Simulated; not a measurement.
A ladder of methods for [BCl2]+ (SMILES Cl[B+]Cl)

The species is [BCl2]+ (3 atoms), meant as a singlet with charge +1. SMILES: `Cl[B+]Cl`. The coordinates come from a PBE0-D4/def2-TZVP relaxation.

```tsv
atom	x (Å)	y (Å)	z (Å)
Cl	-1.2679	0.7857	-0.6053
B	0.0000	0.0000	0.0000
Cl	1.2679	-0.7857	0.6053
```

Each level gives the energy change with the B2–Cl3 bond stretched from 1.610 to 2.898 Å (eV). The values are calculated.

```csv
level,kind,program,value (eV),CPU time (all runs)
SVWN5/cc-pVTZ (restricted),LDA,unnamed code,5.80,2.8 s
BHLYP/cc-pVTZ (restricted),global hybrid,unnamed code,6.00,5.8 s
PBE0/cc-pVTZ (restricted),global hybrid,unnamed code,5.89,5.4 s
CAM-B3LYP/cc-pVTZ (restricted),range-separated hybrid,unnamed code,5.89,6.1 s
wB97M-V/cc-pVTZ (restricted),range-separated hybrid,unnamed code,5.91,28 s
RPA@PBE0/cc-pVTZ (restricted),RPA,unnamed code,5.40,11 s
MP2/cc-pVTZ (restricted),perturbation theory,unnamed code,6.00,5.2 s
CCSD/cc-pVTZ (restricted),coupled cluster or CI,unnamed code,5.49,8.6 s
```

The first shape isn't each level's own minimum. The values span 5.40 to 6.00 eV. CPU times are rough (shared hosts): they show what a rung costs within a factor of a few.

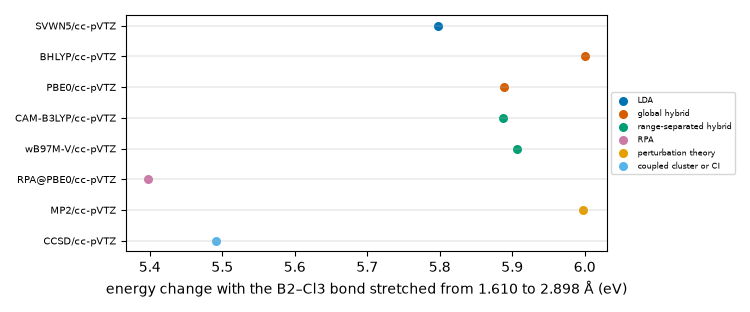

The values of the table, level by level.

Hardware for the timed run behind this: one thread of Intel Xeon 6975P-C (Granite Rapids). The machine was shared, and the program was a development build.
